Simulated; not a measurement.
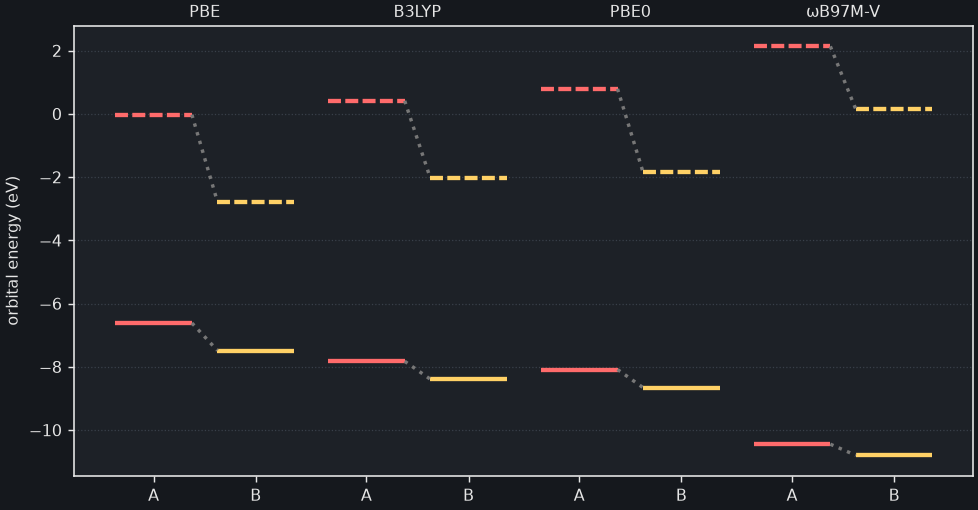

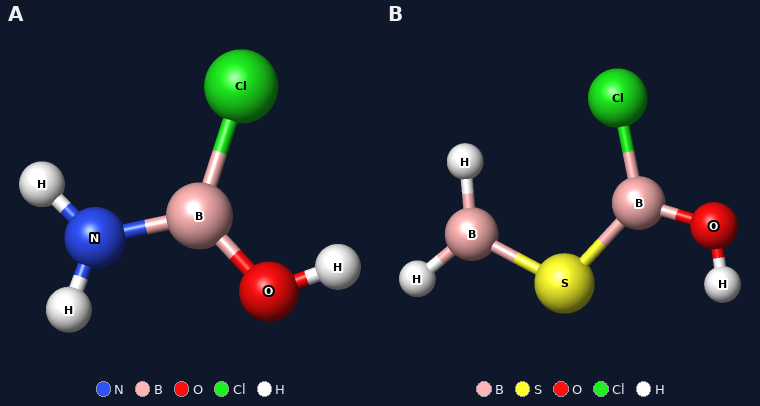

One change: A, BNH₃OCl (SMILES NB(O)Cl), becomes B, B₂H₃SOCl (SMILES BSB(O)Cl). NH₂ on B is replaced by BH₂S (bound through S). HOMO (solid) and LUMO (dashed) computed in def2-TZVPP at PBE0-D4/def2-TZVP geometries, both minima by their frequencies, gas phase. Empty levels above zero depend strongly on the basis.

What does the change do to HOMO and LUMO?

Answer. PBE: the HOMO falls by 0.87 eV, the LUMO falls by 2.75 eV, and the separation goes from 6.59 to 4.70 eV. B3LYP: the HOMO falls by 0.57 eV, the LUMO falls by 2.44 eV, and the separation goes from 8.24 to 6.37 eV. PBE0: the HOMO falls by 0.57 eV, the LUMO falls by 2.64 eV, and the separation goes from 8.88 to 6.81 eV. ωB97M-V: the HOMO falls by 0.35 eV, the LUMO falls by 1.99 eV, and the separation goes from 12.58 to 10.94 eV.

Do the functionals agree on the effect?

Answer. They agree on the direction for both levels; the HOMO shift lies between −0.87 and −0.35 eV and the LUMO shift between −2.75 and −1.99 eV, while the separations themselves differ by up to 6.2 eV between functionals.

Known limits of this run: one conformer of each flexible molecule.
